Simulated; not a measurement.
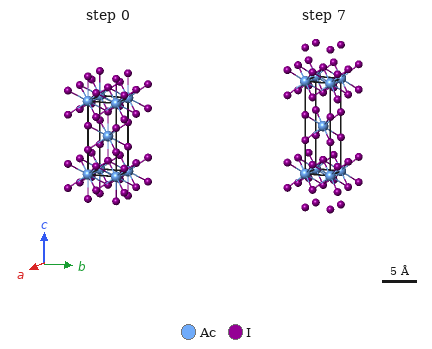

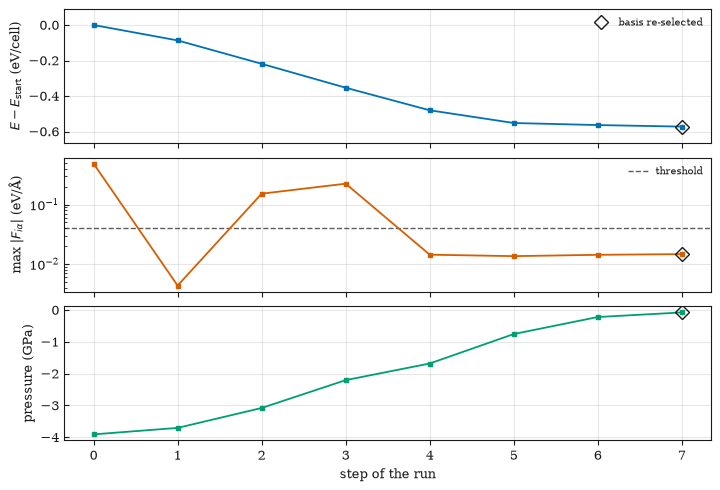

First and last geometry of a relaxation of crystalline AcI$_{2}$ (built on the MoSi2 type) (coarse preliminary run), with the history of the run. Style: ball-and-stick. Shown: the conventional cell (2 times the calculation's cell), slightly off an axis. Lengths and directions refer to the drawn axes.

Level of theory: DFT PBEsol, scalar-relativistic, plane waves, PAW.

Input file:
```yaml
crystal:
  lattice:
    - [-2.2547938167, 2.2547938167, 5.5187035039]
    - [2.2547938167, -2.2547938167, 5.5187035039]
    - [2.2547938167, 2.2547938167, -5.5187035039]
  atoms:
    - { symbol: Ac, position: [0.0, 0.0, 0.0] }
    - { symbol: I, position: [0.3353, 0.3353, 0.0] }
    - { symbol: I, position: [0.6647, 0.6647, 0.0] }
basis:
  ecutwfc: 600
  ecutrho_ratio: 5
kpoints:
  mp_grid: { grid: [6, 6, 6] }
hamiltonian:
  xc: pbesol
scf:
  occupations: { method: gaussian, width: 0.05 }
output:
  forces: true
  stress: true
  eigenvalues: true
relax:
  f_tol: 0.04
  max_steps: 40
  cell: { stress_tol: 0.4, fix: [volume] }
```

**Read the history and describe the run.**

It converged. The largest moves relative to the cell, 0.39 Å, are those of I2 and I3. I3 goes along −c. Ac stays in place. The drawn cell changes at constant volume: a = b 4.510 → 4.015 Å (−11.0 %), c 11.037 → 13.925 Å (+26.2 %). Near-neighbour distances that change, for instance: Ac1–I2 3.701 → 5.060 Å, Ac1–I2 (another image) 3.671 → 3.418 Å. Near contacts open: Ac1–I2 (3.70 → 5.06 Å), Ac1–I3 (3.70 → 5.06 Å). Bond angles that change, for instance: Ac1–I2–Ac1 120.6° → 112.3°, Ac1–I2–Ac1 75.8° → 71.9°. The space group stays I4/mmm (No. 139). The energy falls by 0.572 eV per cell of the calculation in 6 accepted moves (7 points after the start). The largest force component goes from 0.49 to 0.015 eV/Å. Pressure: −3.91 GPa at the start and −0.08 GPa at the end. At 1 point the geometry stayed and the basis and grid were re-selected for the new cell (energy shift of 8.7 meV per cell of the calculation at most each time). The run took of the order of 4 core-minutes on a shared host.

```tsv
step	E − E(0), meV/atom	largest force component, eV/Å	pressure, GPa	note
0	0.00	0.4858	-3.91	
1	-28.94	0.0044	-3.71	
2	-72.87	0.1521	-3.08	
3	-117.76	0.2240	-2.20	
4	-160.15	0.0144	-1.68	
5	-184.04	0.0136	-0.76	
6	-187.89	0.0143	-0.22	
7	-190.80	0.0147	-0.08	same geometry, new basis
```

Limits of the set-up: an odd number of electrons was run without spin polarisation, which fails if the electron would localise.
